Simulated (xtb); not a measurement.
# One shape, several levels: C2H5GaO (SMILES [CH3][GaH][CH]=O)

Aim: a comparison of 3 runs (GFN-FF, GFN2-xTB, GFN1-xTB) of C2H5GaO. 

The calculation is run with xtb 6.7.1.

3 further runs of the same task are left out: 2 that didn't finish, 1 set aside as unsound or not needed.

### Step 1. Starting point

The species is C2H5GaO (9 atoms), meant as a singlet with charge 0. SMILES: `[CH3][GaH][CH]=O`. Geometry: a GFN2-xTB relaxation, a rough one for these elements and not checked as a minimum. This is one conformer, not always the lowest.

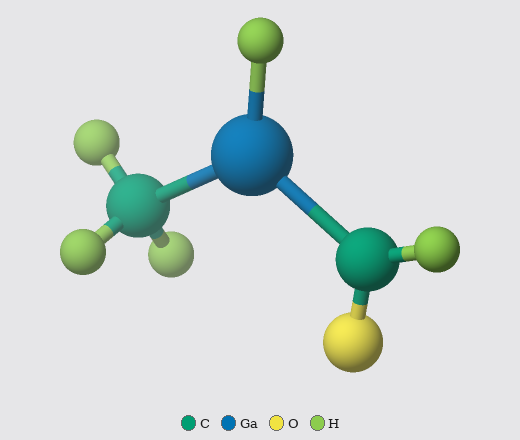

The structure, seen from a chosen angle (carbon teal, gallium blue, oxygen yellow, hydrogen green).

### Step 2. Energy and forces at GFN-FF (run 1)

.CHRG

```
0
```

.UHF

```
0
```

coord

```
$coord
     -1.052558554155      1.570721457528     -2.301081707434  c
      0.139178329079     -1.529997859542     -0.379022368816  ga
      1.296919039331     -0.998909229477      3.360329892071  c
      1.134383695352      1.195402951916      3.991838568398  o
     -2.198545167912      1.077729706135     -3.948941785369  h
     -2.177172365443      2.760133977628     -1.038631272617  h
      0.555995220387      2.695637624995     -2.947349144795  h
      0.284328192711     -4.377852923876     -1.507188865218  h
      2.017452713389     -2.392865705307      4.770065581042  h
$end
```

Started as:

```console
$ xtb --gff --grad -- coord | tee run.log
```

What it wrote:

```text
* xtb version 6.7.1
[...]
         ::                     SUMMARY                     ::
         :::::::::::::::::::::::::::::::::::::::::::::::::::::
         :: total energy              -1.186692799346 Eh    ::
         :: gradient norm              0.047895380896 Eh/a0 ::
         ::.................................................::
         :: bond energy               -1.165245476622 Eh    ::
         :: angle energy               0.000622174535 Eh    ::
         :: torsion energy             0.001157766604 Eh    ::
         :: repulsion energy           0.049149020993 Eh    ::
         :: electrostat energy        -0.068626926899 Eh    ::
         :: dispersion energy         -0.003215685087 Eh    ::
         :: HB energy                  0.000000000000 Eh    ::
         :: XB energy                  0.000000000000 Eh    ::
         :: bonded atm energy         -0.000533672871 Eh    ::
         :: external energy            0.000000000000 Eh    ::
         :: add. restraining           0.000000000000 Eh    ::
         :: total charge               0.000000000000 e     ::
[...]
molecular dipole:
                 x           y           z       tot (Debye)
 q only:       -0.316      -0.760      -1.311       3.934
           -------------------------------------------------
          | TOTAL ENERGY               -1.186692799346 Eh   |
          | GRADIENT NORM               0.047895380896 Eh/α |
           -------------------------------------------------
########################################################################
[WARNING] Runtime exception occurred
-1- gfnff_setup: Could not read topology file.
########################################################################
[...]
```

Standard error:

```text
normal termination of xtb
```

Run time: 0.026 s. Hardware: 1 thread of Intel Xeon Platinum 8375C at 2.90GHz (Ice Lake), shared host.

### Step 3. Energy and forces at GFN2-xTB (run 2)

struc.xyz

```xyz
9

C     -0.55699     0.83119    -1.21768
Ga     0.07365    -0.80964    -0.20057
C      0.68630    -0.52860     1.77821
O      0.60029     0.63258     2.11239
H     -1.16342     0.57031    -2.08969
H     -1.15211     1.46060    -0.54962
H      0.29422     1.42647    -1.55967
H      0.15046    -2.31666    -0.79757
H      1.06759    -1.26625     2.52421
```

Started as:

```console
$ xtb struc.xyz --gfn2 --grad --uhf 0 | tee struc.out
```

What it wrote:

```text
* xtb version 6.7.1
[...]
          :  # basis functions                  27          :
[...]
          :  # electrons                        22          :
[...]
          :  Hamiltonian                  GFN2-xTB          :
[...]
          :  net charge                          0          :
          :  unpaired electrons                  0          :
[...]
   *** convergence criteria satisfied after 12 iterations ***
[...]
         ::                     SUMMARY                     ::
         :::::::::::::::::::::::::::::::::::::::::::::::::::::
         :: total energy             -12.007046287459 Eh    ::
         :: gradient norm              0.000894859462 Eh/a0 ::
         :: HOMO-LUMO gap              2.175683028235 eV    ::
         ::.................................................::
         :: SCC energy               -12.116131525082 Eh    ::
         :: -> isotropic ES            0.025820110284 Eh    ::
         :: -> anisotropic ES          0.001520932237 Eh    ::
         :: -> anisotropic XC          0.002911772952 Eh    ::
         :: -> dispersion             -0.003979659300 Eh    ::
         :: repulsion energy           0.109085237623 Eh    ::
         :: add. restraining           0.000000000000 Eh    ::
         :: total charge               0.000000000000 e     ::
         :::::::::::::::::::::::::::::::::::::::::::::::::::::
[...]
        11        2.0000           -0.3740566             -10.1786 (HOMO)
        12                         -0.2941017              -8.0029 (LUMO)
[...]
          | TOTAL ENERGY              -12.007046287459 Eh   |
          | GRADIENT NORM               0.000894859462 Eh/α |
          | HOMO-LUMO GAP               2.175683028235 eV   |
           -------------------------------------------------
[...]
```

Standard error:

```text
normal termination of xtb
```

Wall time 0.034 s (1 thread of Intel Xeon Platinum 8375C at 2.90GHz (Ice Lake), shared host).

### Step 4. Energy and forces at GFN1-xTB (run 3)

detailed.inp

```
$chrg 0
$spin 0
$end
```

geom.xyz

```xyz
9
start
C     -0.556990     0.831190    -1.217680
Ga     0.073650    -0.809640    -0.200570
C      0.686300    -0.528600     1.778210
O      0.600290     0.632580     2.112390
H     -1.163420     0.570310    -2.089690
H     -1.152110     1.460600    -0.549620
H      0.294220     1.426470    -1.559670
H      0.150460    -2.316660    -0.797570
H      1.067590    -1.266250     2.524210
```

Started as:

```console
$ xtb --gfn 1 -I detailed.inp --grad -P 1 -- geom.xyz > run.log 2> xtb.err
```

What it wrote:

```text
* xtb version 6.7.1
[...]
          :  # basis functions                  32          :
[...]
          :  # electrons                        22          :
[...]
          :  Hamiltonian                  GFN1-xTB          :
[...]
          :  net charge                          0          :
          :  unpaired electrons                  0          :
[...]
   *** convergence criteria satisfied after 10 iterations ***
[...]
         ::                     SUMMARY                     ::
         :::::::::::::::::::::::::::::::::::::::::::::::::::::
         :: total energy             -12.868218557440 Eh    ::
         :: gradient norm              0.037094655949 Eh/a0 ::
         :: HOMO-LUMO gap              2.415350243441 eV    ::
         ::.................................................::
         :: SCC energy               -12.980527185815 Eh    ::
         :: -> electrostatic           0.043581048330 Eh    ::
         :: repulsion energy           0.114488821045 Eh    ::
         :: dispersion energy         -0.002180192671 Eh    ::
         :: halogen bond corr.         0.000000000000 Eh    ::
         :: add. restraining           0.000000000000 Eh    ::
         :: total charge              -0.000000000000 e     ::
         :::::::::::::::::::::::::::::::::::::::::::::::::::::
[...]
        11        2.0000           -0.3879610             -10.5570 (HOMO)
        12                         -0.2991985              -8.1416 (LUMO)
[...]
          | TOTAL ENERGY              -12.868218557440 Eh   |
          | GRADIENT NORM               0.037094655949 Eh/α |
          | HOMO-LUMO GAP               2.415350243441 eV   |
           -------------------------------------------------
[...]
```

Standard error:

```text
normal termination of xtb
```

Run time: 0.034 s. Hardware: 1 thread of Intel Xeon Platinum 8375C at 2.90GHz (Ice Lake), shared host.

### Step 5. The series

```
run     level  energy (Eh)  dipole moment (D)  dispersion energy (kJ/mol)  largest force (eV/Å)  wall time
  1    GFN-FF    -1.186693               3.93                       -8.44                 1.670    0.026 s
  2  GFN2-xTB   -12.007046               1.05                      -10.45                 0.030    0.034 s
  3  GFN1-xTB   -12.868219               2.39                       -5.72                 1.275    0.034 s
```

### Step 6. Outcome

| quantity | value |
| --- | --- |
| run 3: total energy | -12.86822 Eh |
| run 3: dipole moment | 2.39 D |
| run 3: HOMO energy | -10.56 eV |
| run 3: LUMO energy | -8.14 eV |
| run 3: HOMO–LUMO gap | 2.42 eV |
| run 3: dispersion energy | -5.72 kJ/mol |
| run 3: largest force on an atom | 1.275 eV/Å |

**Reading.** The dipole moment (its size) runs from 1.05 D (GFN2-xTB) to 3.93 D (GFN-FF). Force-field and semi-empirical energies have zeros of their own, so their totals don't compare. All runs together took 0.094 s, the longest 0.034 s.
